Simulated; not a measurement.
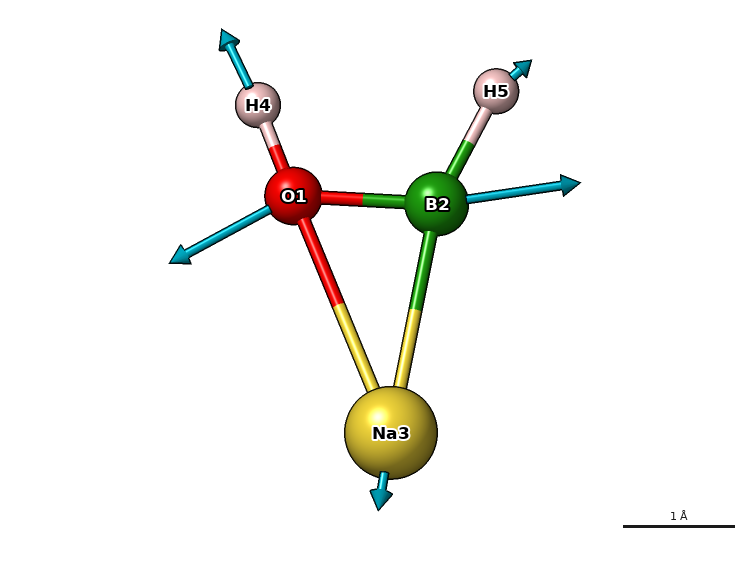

Arrows show the forces on the atoms, 0.3 Å of arrow for 1 eV/Å; forces under a tenth of the largest aren't drawn. Level of theory: r2SCAN-D4/def2-TZVPP.

Which bond do the forces act along most?

O1–B2, now 1.307 Å: the forces push its atoms apart, so a first step downhill lengthens it.

List the force components in the frame of the picture (x right, y up, z towards the viewer), in eV/Å.

```
atom     Fx     Fy     Fz
  O1  −3.08  −1.67   0.27
  B2   3.50   0.52   0.14
 Na3  −0.19  −1.19   0.39
  H4  −0.85   1.78  −0.69
  H5   0.62   0.55  −0.11
```

Cost: the r2SCAN-D4/def2-TZVPP run behind this (5 atoms in its input) took 1.6 s on 4 threads (processor not recorded). The program was a development build.
